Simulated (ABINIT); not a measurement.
# KZnF3 (Pm-3m): G0W0 with ABINIT, start to end, part 2 of 3

Wanted: ground state, empty states, screening and self-energy for KZnF3 (Pm-3m).

ABINIT 10.8.3; LDA and many-body steps on it, plane waves. Known limits of the many-body steps: not at the basis limit; d shell near the gap, gap tends to lie low; coarse k mesh.

So far. Step 2 (Ground state): The gap is indirect, with the least direct gap 1.70 eV higher.

## (3) Bands along the symmetry lines

Level of this step: DFT, LDA, plane waves, norm-conserving pseudopotentials (ABINIT).

Levels along a band path, at the cheap level, show where the edges lie and whether the meshes to come will hold them.

Input file run.abi:

```
acell 3*1.0 Angstrom
rprim 
  4.050000000000 0.000000000000 0.000000000000
  0.000000000000 4.050000000000 0.000000000000
  0.000000000000 0.000000000000 4.050000000000
ntypat 3
znucl 19 30 9
natom 5
typat 1 2 3 3 3
xred 
  0.000000000000 0.000000000000 0.000000000000
  0.500000000000 0.500000000000 0.500000000000
  0.500000000000 0.500000000000 0.000000000000
  0.000000000000 0.500000000000 0.500000000000
  0.500000000000 0.000000000000 0.500000000000
pp_dirpath "pseudos"
pseudos "K.upf, Zn.upf, F.upf"
ecut 36
iscf -2
irdden 1
kptopt 0
nkpt 50
kpt 
  0.00000000 0.00000000 0.00000000
  0.00000000 0.06250000 0.00000000
  0.00000000 0.12500000 0.00000000
  0.00000000 0.18750000 0.00000000
  0.00000000 0.25000000 0.00000000
  0.00000000 0.31250000 0.00000000
  0.00000000 0.37500000 0.00000000
  0.00000000 0.43750000 0.00000000
  0.00000000 0.50000000 0.00000000
  0.06250000 0.50000000 0.00000000
  0.12500000 0.50000000 0.00000000
  0.18750000 0.50000000 0.00000000
  0.25000000 0.50000000 0.00000000
  0.31250000 0.50000000 0.00000000
  0.37500000 0.50000000 0.00000000
  0.43750000 0.50000000 0.00000000
  0.50000000 0.50000000 0.00000000
  0.43750000 0.43750000 0.00000000
  0.37500000 0.37500000 0.00000000
  0.31250000 0.31250000 0.00000000
  0.25000000 0.25000000 0.00000000
  0.18750000 0.18750000 0.00000000
  0.12500000 0.12500000 0.00000000
  0.06250000 0.06250000 0.00000000
  0.00000000 0.00000000 0.00000000
  0.06250000 0.06250000 0.06250000
  0.12500000 0.12500000 0.12500000
  0.18750000 0.18750000 0.18750000
  0.25000000 0.25000000 0.25000000
  0.31250000 0.31250000 0.31250000
  0.37500000 0.37500000 0.37500000
  0.43750000 0.43750000 0.43750000
  0.50000000 0.50000000 0.50000000
  0.43750000 0.50000000 0.43750000
  0.37500000 0.50000000 0.37500000
  0.31250000 0.50000000 0.31250000
  0.25000000 0.50000000 0.25000000
  0.18750000 0.50000000 0.18750000
  0.12500000 0.50000000 0.12500000
  0.06250000 0.50000000 0.06250000
  0.00000000 0.50000000 0.00000000
  0.50000000 0.50000000 0.50000000
  0.50000000 0.50000000 0.43750000
  0.50000000 0.50000000 0.37500000
  0.50000000 0.50000000 0.31250000
  0.50000000 0.50000000 0.25000000
  0.50000000 0.50000000 0.18750000
  0.50000000 0.50000000 0.12500000
  0.50000000 0.50000000 0.06250000
  0.50000000 0.50000000 0.00000000
istwfk *1
nband 32
nbdbuf 2
tolwfr 1e-08
nstep 40
prtwf 0
prtvol 0
indata_prefix "in"
outdata_prefix "out"
tmpdata_prefix "tmp"
```

Command:

```console
$ OMP_NUM_THREADS=1 mpirun -n 4 abinit run.abi > log
```

Numbers of over 12 decimals in the logs are rounded to 6 here.

Log:

```text
.Version 10.8.3 of ABINIT. v10.8.2 released Aug 2026.

 Symmetries : space group Pm -3 m (#221); Bravais cP (primitive cubic)
[... echo of the input left out ...]
== DATASET  1 ==================================================================
-   mpi_nproc: 4, omp_nthreads: 1 (-1 if OMP is not activated)

--- !DatasetInfo
iteration_state: {dtset: 1, }
dimensions: {natom: 5, nkpt: 50, mband: 32, nsppol: 1, nspinor: 1, nspden: 1, mpw: 4680, }
cutoff_energies: {ecut:  36.0, pawecutdg:  -1.0, }
electrons: {nelect:   5.00000000E+01, charge:   0.00000000E+00, occopt:   1.00000000E+00, tsmear:   1.00000000E-02, }

 Real(R)+Recip(G) space primitive vectors, cartesian coordinates (Bohr,Bohr^-1):
 R(1)=  7.6533908  0.0000000  0.0000000  G(1)=  0.1306610  0.0000000  0.0000000
 R(2)=  0.0000000  7.6533908  0.0000000  G(2)=  0.0000000  0.1306610  0.0000000
 R(3)=  0.0000000  0.0000000  7.6533908  G(3)=  0.0000000  0.0000000  0.1306610
 Unit cell volume ucvol=  4.4829270E+02 bohr^3
 Angles (23,13,12)=  9.00000000E+01  9.00000000E+01  9.00000000E+01 degrees

 getcut: wavevector=  0.0000  0.0000  0.0000  ngfft=  45  45  45
         ecut(hartree)=     36.000   => boxcut(ratio)=   2.12854

--- Pseudopotential description ------------------------------------------------
- K Generated using ONCVPSP code by D. R. Hamann
- 19.00000   9.00000  180309                  znucl, zion, pspdat
12 -1012 2 -1 2170                            pspcod,pspxc,lmax,lloc,mmax
     nproj     2     2     2
  pspatm : epsatm=    8.21740868
         --- l  ekb(1:nproj) -->
             0   10.940065    0.829722
             1    4.437415    0.568178
             2   -3.386874   -1.066382
 pspatm: atomic psp has been read  and splines computed

- Zn Generated using ONCVPSP code by D. R. Hamann
- 30.00000  20.00000  180309                  znucl, zion, pspdat
12 -1012 2 -1 1296                            pspcod,pspxc,lmax,lloc,mmax
     nproj     2     2     2
  pspatm : epsatm=   26.73031766
         --- l  ekb(1:nproj) -->
[...]
pspatm: atomic psp has been read  and splines computed

- F Generated using ONCVPSP code by D. R. Hamann
-  9.00000   7.00000  201202                  znucl, zion, pspdat
12 -1012 2 -1 824                             pspcod,pspxc,lmax,lloc,mmax
     nproj     2     2     1
  pspatm : epsatm=    4.94580260
         --- l  ekb(1:nproj) -->
[...]
2   -2.364936
 pspatm: atomic psp has been read  and splines computed

--------------------------------------------------------------------------------

================================================================================
 prteigrs : about to open file out_EIG
 Non-SCF case, kpt    1 (  0.00000  0.00000  0.00000), residuals and eigenvalues=
  2.14E-09  3.57E-09  5.53E-09  7.03E-09  9.67E-09  7.64E-09  1.85E-09  4.55E-09
[...]
Non-SCF case, kpt   49 (  0.50000  0.50000  0.06250), residuals and eigenvalues=
[...]
4.8280E-01  4.8293E-01
 Non-SCF case, kpt   50 (  0.50000  0.50000  0.00000), residuals and eigenvalues=
[...]
-2.2606E-02 -2.2606E-02 -1.7788E-02 -4.7223E-03 -4.7223E-03  9.1371E-03
  5.7907E-02  3.5169E-01  4.2658E-01  4.2658E-01  4.2727E-01  4.7872E-01
  4.7873E-01  4.8613E-01

--- !ResultsGS
iteration_state: {dtset: 1, }
comment   : Summary of ground state results
lattice_vectors:
- [  7.6533908,   0.0000000,   0.0000000, ]
- [  0.0000000,   7.6533908,   0.0000000, ]
- [  0.0000000,   0.0000000,   7.6533908, ]
lattice_lengths: [   7.65339,    7.65339,    7.65339, ]
lattice_angles: [ 90.000,  90.000,  90.000, ] # degrees, (23, 13, 12)
lattice_volume:   4.4829270E+02
convergence: {deltae:  0.000E+00, res2:  0.000E+00, residm:  9.994E-09, diffor:  0.000E+00, }
etotal    :  -3.12792339E+02
entropy   :   0.00000000E+00
fermie    :   5.79883345E-02
cartesian_stress_tensor: null
pressure_GPa: null
xred      :
- [  0.0000E+00,   0.0000E+00,   0.0000E+00,  K]
- [  5.0000E-01,   5.0000E-01,   5.0000E-01, Zn]
- [  5.0000E-01,   5.0000E-01,   0.0000E+00,  F]
- [  0.0000E+00,   5.0000E-01,   5.0000E-01,  F]
- [  5.0000E-01,   0.0000E+00,   5.0000E-01,  F]
cartesian_forces: null
force_length_stats: {min: null, max: null, mean: null, }

 Integrated electronic density in atomic spheres:
 ------------------------------------------------
 Atom  Sphere_radius  Integrated_density
[...]
================================================================================

 ----iterations are completed or convergence reached----

 Mean square residual over all n,k,spin=   53.423E-10; max=  99.936E-10
 reduced coordinates (array xred) for    5 atoms
[...]
0.000000000000      0.500000000000      0.500000000000
       0.500000000000      0.000000000000      0.500000000000

 cartesian coordinates (angstrom) at end:
    1      0.000000     0.000000     0.000000
    2      2.025000     2.025000     2.025000
    3      2.025000     2.025000     0.000000
    4      0.000000     2.025000     2.025000
    5      2.025000     0.000000     2.025000
 length scales=  1.889726125908  1.889726125908  1.889726125908 bohr
              =  1.000000000000  1.000000000000  1.000000000000 angstroms
 prteigrs : about to open file out_EIG
 Eigenvalues (hartree) for nkpt=  50  k points:
 kpt#   1, nband= 32, wtk=  1.00000, kpt=  0.0000  0.0000  0.0000 (reduced coord)
[...]
kpt#   2, nband= 32, wtk=  1.00000, kpt=  0.0000  0.0625  0.0000 (reduced coord)
[...]
kpt#   3, nband= 32, wtk=  1.00000, kpt=  0.0000  0.1250  0.0000 (reduced coord)
[...]
kpt#  49, nband= 32, wtk=  1.00000, kpt=  0.5000  0.5000  0.0625 (reduced coord)
[...]
kpt#  50, nband= 32, wtk=  1.00000, kpt=  0.5000  0.5000  0.0000 (reduced coord)
[...]
-0.07461   -0.03679   -0.02261   -0.02261   -0.01779   -0.00472   -0.00472    0.00914
   0.05791    0.35169    0.42658    0.42658    0.42727    0.47872    0.47873    0.48613

== END DATASET(S) ==============================================================
================================================================================

 -outvars: echo values of variables after computation  --------
            nband          32
             nkpt          50
          spgroup         221
 [... the other variables as echoed above ...]

 Calculation completed.
```

The job ended after 45 s (4 MPI ranks of Arm Neoverse V2, shared host; peak memory 0.37 GiB; 3 min of CPU time).

This step gave:

```
gap                        : 3.736 eV
k of the valence top       : 0.5, 0.5, 0.5
k of the conduction bottom : 0, 0, 0
least direct gap           : 5.433 eV
```

The gap is 3.736 eV, as in the run before at this level.

Electronic bands along the path, in eV, zero at the top of the highest filled band:

| point | band 22 | band 23 | band 24 | band 25 | band 26 | band 27 | band 28 | band 29 |
| --- | --- | --- | --- | --- | --- | --- | --- | --- |
| Γ | -1.90 | -1.70 | -1.70 | -1.70 | 3.74 | 8.63 | 8.63 | 9.20 |
| X | -1.88 | -1.63 | -1.60 | -1.60 | 6.52 | 8.18 | 9.61 | 11.07 |
| M | -1.71 | -1.71 | -1.33 | 0.00 | 7.99 | 10.03 | 10.03 | 10.05 |
| Γ | -1.90 | -1.70 | -1.70 | -1.70 | 3.74 | 8.63 | 8.63 | 9.20 |
| R | -1.31 | -1.31 | 0.00 | 0.00 | 8.37 | 8.37 | 8.37 | 10.13 |
| X | -1.88 | -1.63 | -1.60 | -1.60 | 6.52 | 8.18 | 9.61 | 11.07 |
| jump to R | -1.31 | -1.31 | 0.00 | 0.00 | 8.37 | 8.37 | 8.37 | 10.13 |
| M | -1.71 | -1.71 | -1.33 | 0.00 | 7.99 | 10.03 | 10.03 | 10.05 |

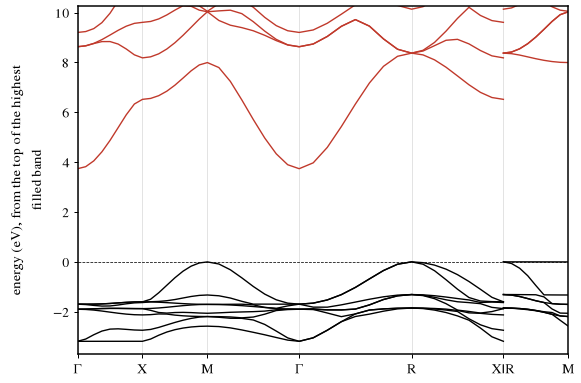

Electronic bands along the path; lines of filled and empty bands in two colours.

## (4) Empty states on the mesh, 2×2×2 mesh, 56 bands

The sums over transitions need many empty states on a uniform mesh; this step solves for them.

Input file run.abi:

```
acell 3*1.0 Angstrom
rprim 
  4.050000000000 0.000000000000 0.000000000000
  0.000000000000 4.050000000000 0.000000000000
  0.000000000000 0.000000000000 4.050000000000
ntypat 3
znucl 19 30 9
natom 5
typat 1 2 3 3 3
xred 
  0.000000000000 0.000000000000 0.000000000000
  0.500000000000 0.500000000000 0.500000000000
  0.500000000000 0.500000000000 0.000000000000
  0.000000000000 0.500000000000 0.500000000000
  0.500000000000 0.000000000000 0.500000000000
pp_dirpath "pseudos"
pseudos "K.upf, Zn.upf, F.upf"
ecut 36
ngkpt 2 2 2
nshiftk 1
shiftk 0 0 0
kptopt 1
chksymbreak 0
iscf -2
irdden 1
istwfk *1
nband 56
nbdbuf 4
tolwfr 1e-09
nstep 60
prtvol 0
indata_prefix "in"
outdata_prefix "out"
tmpdata_prefix "tmp"
```

Log:

```text
.Version 10.8.3 of ABINIT. v10.8.2 released Aug 2026.

 Symmetries : space group Pm -3 m (#221); Bravais cP (primitive cubic)
[... echo of the input left out ...]
== DATASET  1 ==================================================================
-   mpi_nproc: 4, omp_nthreads: 1 (-1 if OMP is not activated)

--- !DatasetInfo
iteration_state: {dtset: 1, }
dimensions: {natom: 5, nkpt: 4, mband: 56, nsppol: 1, nspinor: 1, nspden: 1, mpw: 4680, }
cutoff_energies: {ecut:  36.0, pawecutdg:  -1.0, }
electrons: {nelect:   5.00000000E+01, charge:   0.00000000E+00, occopt:   1.00000000E+00, tsmear:   1.00000000E-02, }

 Real(R)+Recip(G) space primitive vectors, cartesian coordinates (Bohr,Bohr^-1):
 R(1)=  7.6533908  0.0000000  0.0000000  G(1)=  0.1306610  0.0000000  0.0000000
 R(2)=  0.0000000  7.6533908  0.0000000  G(2)=  0.0000000  0.1306610  0.0000000
 R(3)=  0.0000000  0.0000000  7.6533908  G(3)=  0.0000000  0.0000000  0.1306610
 Unit cell volume ucvol=  4.4829270E+02 bohr^3
 Angles (23,13,12)=  9.00000000E+01  9.00000000E+01  9.00000000E+01 degrees

 getcut: wavevector=  0.0000  0.0000  0.0000  ngfft=  45  45  45
         ecut(hartree)=     36.000   => boxcut(ratio)=   2.12854

--- Pseudopotential description ------------------------------------------------
- K Generated using ONCVPSP code by D. R. Hamann
- 19.00000   9.00000  180309                  znucl, zion, pspdat
12 -1012 2 -1 2170                            pspcod,pspxc,lmax,lloc,mmax
     nproj     2     2     2
  pspatm : epsatm=    8.21740868
         --- l  ekb(1:nproj) -->
             0   10.940065    0.829722
             1    4.437415    0.568178
             2   -3.386874   -1.066382
 pspatm: atomic psp has been read  and splines computed

- Zn Generated using ONCVPSP code by D. R. Hamann
- 30.00000  20.00000  180309                  znucl, zion, pspdat
12 -1012 2 -1 1296                            pspcod,pspxc,lmax,lloc,mmax
     nproj     2     2     2
  pspatm : epsatm=   26.73031766
         --- l  ekb(1:nproj) -->
[...]
pspatm: atomic psp has been read  and splines computed

- F Generated using ONCVPSP code by D. R. Hamann
-  9.00000   7.00000  201202                  znucl, zion, pspdat
12 -1012 2 -1 824                             pspcod,pspxc,lmax,lloc,mmax
     nproj     2     2     1
  pspatm : epsatm=    4.94580260
         --- l  ekb(1:nproj) -->
[...]
2   -2.364936
 pspatm: atomic psp has been read  and splines computed

--------------------------------------------------------------------------------

================================================================================
 prteigrs : about to open file out_EIG
 Non-SCF case, kpt    1 (  0.00000  0.00000  0.00000), residuals and eigenvalues=
  3.53E-10  3.86E-10  3.61E-10  3.98E-10  1.14E-10  2.33E-10  1.21E-10  6.58E-10
  1.72E-10  7.03E-10  7.82E-10  1.49E-10  3.97E-10  7.49E-10  3.10E-10  5.37E-10
  9.36E-10  4.20E-10  4.41E-10  1.98E-10  2.23E-10  2.95E-10  3.90E-10  6.63E-10
[...]
-4.4103E+00 -2.7429E+00 -2.7429E+00 -2.7429E+00 -9.1364E-01 -7.1437E-01
 -6.8987E-01 -6.8987E-01 -3.1435E-01 -3.1435E-01 -3.1435E-01 -9.1184E-02
 -9.1184E-02 -9.1184E-02 -7.2252E-02 -7.2252E-02 -7.2252E-02 -5.9117E-02
[...]
8.5031E-01  8.8546E-01  8.8546E-01  8.8546E-01  9.4014E-01  1.1155E+00
  1.1155E+00  1.1155E+00  1.1177E+00  1.1177E+00  1.1177E+00  1.1793E+00
  1.1793E+00  1.2689E+00
 prteigrs : prtvol=0 or 1, do not print more k-points.

--- !ResultsGS
iteration_state: {dtset: 1, }
comment   : Summary of ground state results
lattice_vectors:
- [  7.6533908,   0.0000000,   0.0000000, ]
- [  0.0000000,   7.6533908,   0.0000000, ]
- [  0.0000000,   0.0000000,   7.6533908, ]
lattice_lengths: [   7.65339,    7.65339,    7.65339, ]
lattice_angles: [ 90.000,  90.000,  90.000, ] # degrees, (23, 13, 12)
lattice_volume:   4.4829270E+02
convergence: {deltae:  0.000E+00, res2:  0.000E+00, residm:  9.913E-10, diffor:  0.000E+00, }
etotal    :  -3.12792339E+02
entropy   :   0.00000000E+00
fermie    :   5.79883345E-02
cartesian_stress_tensor: null
pressure_GPa: null
xred      :
- [  0.0000E+00,   0.0000E+00,   0.0000E+00,  K]
- [  5.0000E-01,   5.0000E-01,   5.0000E-01, Zn]
- [  5.0000E-01,   5.0000E-01,   0.0000E+00,  F]
- [  0.0000E+00,   5.0000E-01,   5.0000E-01,  F]
- [  5.0000E-01,   0.0000E+00,   5.0000E-01,  F]
cartesian_forces: null
force_length_stats: {min: null, max: null, mean: null, }

 Integrated electronic density in atomic spheres:
 ------------------------------------------------
 Atom  Sphere_radius  Integrated_density
[...]
================================================================================

 ----iterations are completed or convergence reached----

 Mean square residual over all n,k,spin=   43.348E-11; max=  99.129E-11
 reduced coordinates (array xred) for    5 atoms
[...]
0.000000000000      0.500000000000      0.500000000000
       0.500000000000      0.000000000000      0.500000000000

 cartesian coordinates (angstrom) at end:
    1      0.000000     0.000000     0.000000
    2      2.025000     2.025000     2.025000
    3      2.025000     2.025000     0.000000
    4      0.000000     2.025000     2.025000
    5      2.025000     0.000000     2.025000
 length scales=  1.889726125908  1.889726125908  1.889726125908 bohr
              =  1.000000000000  1.000000000000  1.000000000000 angstroms
 prteigrs : about to open file out_EIG
 Eigenvalues (hartree) for nkpt=   4  k points:
 kpt#   1, nband= 56, wtk=  0.12500, kpt=  0.0000  0.0000  0.0000 (reduced coord)
[...]
0.85031    0.85031    0.85031    0.88546    0.88546    0.88546    0.94014    1.11554
   1.11554    1.11554    1.11770    1.11770    1.11770    1.17929    1.17929    1.26893
 prteigrs : prtvol=0 or 1, do not print more k-points.

== END DATASET(S) ==============================================================
================================================================================

 -outvars: echo values of variables after computation  --------
            nband          56
             nkpt           4
          spgroup         221
 [... the other variables as echoed above ...]

 Calculation completed.
```

Elapsed: 10 s, on 4 MPI ranks; peak memory 0.28 GiB; 40 s of CPU time.

Numbers from this step:

- gap: 3.736 eV
- k of the valence top: 0.5, 0.5, 0.5
- k of the conduction bottom: 0, 0, 0
- least direct gap: 5.433 eV
- k points computed: 4
- lowest point of the top converged band, above the valence top: 28.69 eV

On this mesh the gap is 3.736 eV.

## (5) Screening, 2×2×2 mesh, 52 bands, screening to 87.1 eV

The RPA dielectric matrix is built and inverted for each q.

This step: RPA screening on LDA, plane waves, norm-conserving pseudopotentials.

Edit run.abi of step 4 so:

```diff
@@ -23,10 +23,11 @@
 chksymbreak 0
-iscf -2
-irdden 1
 istwfk *1
-nband 56
-nbdbuf 4
-tolwfr 1e-09
-nstep 60
-prtvol 0
+occopt 1
+irdwfk 1
+optdriver 3
+nband 52
+ecuteps 3.2
+inclvkb 2
+awtr 1
+symchi 1
 indata_prefix "in"
```

Log:

```text
.Version 10.8.3 of ABINIT. v10.8.2 released Aug 2026.

 Symmetries : space group Pm -3 m (#221); Bravais cP (primitive cubic)
[... echo of the input left out ...]
== DATASET  1 ==================================================================
-   mpi_nproc: 4, omp_nthreads: 1 (-1 if OMP is not activated)

--- !DatasetInfo
iteration_state: {dtset: 1, }
dimensions: {natom: 5, nkpt: 4, mband: 52, nsppol: 1, nspinor: 1, nspden: 1, mpw: 4680, }
cutoff_energies: {ecut:  36.0, pawecutdg:  -1.0, }
electrons: {nelect:   5.00000000E+01, charge:   0.00000000E+00, occopt:   1.00000000E+00, tsmear:   1.00000000E-02, }

 SCREENING: Calculation of the susceptibility and dielectric matrices

 Based on a program developped by R.W. Godby, V. Olevano, G. Onida, and L. Reining.
 Incorporated in ABINIT by V. Olevano, G.-M. Rignanese, and M. Torrent.
.Using double precision arithmetic ; gwpc =  8

[... cell and pseudopotentials left out ...]
--------------------------------------------------------------------------------

 ==== K-mesh for the wavefunctions ====
 Number of points in the irreducible wedge :     4
[... list of points left out ...]
 Together with 48 symmetry operations and time-reversal symmetry
 yields     8 points in the full Brillouin Zone.

 ==== Q-mesh for the screening function ====
 Number of points in the irreducible wedge :     4
[... list of points left out ...]
 Together with 48 symmetry operations and time-reversal symmetry
 yields     8 points in the full Brillouin Zone.

 setmesh: FFT mesh size selected  =    27x   27x   27
          total number of points  =        19683

 vcoul_init : cutoff-mode = AUXILIARY_FUNCTION
 q-points for optical limit:   1
     1)      0.000010    0.000020    0.000030

- screening: taking advantage of time-reversal symmetry
- Maximum band index for partially occupied states nbvw = 25
- Remaining bands to be divided among processors   nbcw = 27
- Number of bands treated by each node ~6

 Number of electrons calculated from density =   50.0000; Expected =   50.0000
 average of density, n =  0.111534
 r_s =    1.2887
 omega_plasma =   32.2151 [eV]

 calculating chi0 at frequencies [eV] :
  1    0.000000E+00    0.000000E+00
  2    0.000000E+00    3.221512E+01

--------------------------------------------------------------------------------
  q-point number  1        q = ( 0.000000, 0.000000, 0.000000) [r.l.u.]
--------------------------------------------------------------------------------
[... chi0 elements left out ...]
 For q-point:  0.000010 0.000020 0.000030
  dielectric constant =   2.3415
  dielectric constant without local fields =   2.4518

  Average fulfillment of the sum rule on Im[epsilon] for q-point    1 :     18.71  [%]
[... wings left out ...]
  q-point number  2        q = ( 0.500000, 0.000000, 0.000000) [r.l.u.]
--------------------------------------------------------------------------------
[... chi0 elements left out ...]
  Average fulfillment of the sum rule on Im[epsilon] for q-point    2 :     25.17  [%]

 [... 2 further q-points ...]
```

Wall time 5.2 s (4 MPI ranks); peak memory 0.55 GiB.

This step gave:

- ε∞ with local fields, on this mesh, along the program's q direction: 2.341
- the same without local fields: 2.452
- plasma frequency: 32.22 eV
- plane waves in the screening matrix: 123

Local fields lower ε∞ by 4 %. On a Γ-centred mesh this coarse the value itself is usually too large, while a short band sum pulls it down.

(Continued in part 3 of 3.)

[Paths, hosts, dates, memory and timing lines, banners, echoed tables and standing remarks are left out of the program output.]

[Logs are printed without paths, hosts, clocks, repeated set-up lines and the standing remarks that a program may print on its own settings, such as how far it seeks lower states.]

[Runs of the session that timed out or met a known fault of the program may be left out.]

[Hosts, paths, dates, database ids (printed as entryN), source tags and the programs' standing remarks are cut or masked in the printed files.]

[G0W0 gaps are taken among the corrected bands and points alone; a level outside them can change the order at an edge.]

[Where the unnamed code stands beside ABINIT at settings called matched, ABINIT's density can come from a denser mesh and the files from another edition; pairs whose starting gaps differed by over 0.03 eV were left out, so agreement reads better than it is.]
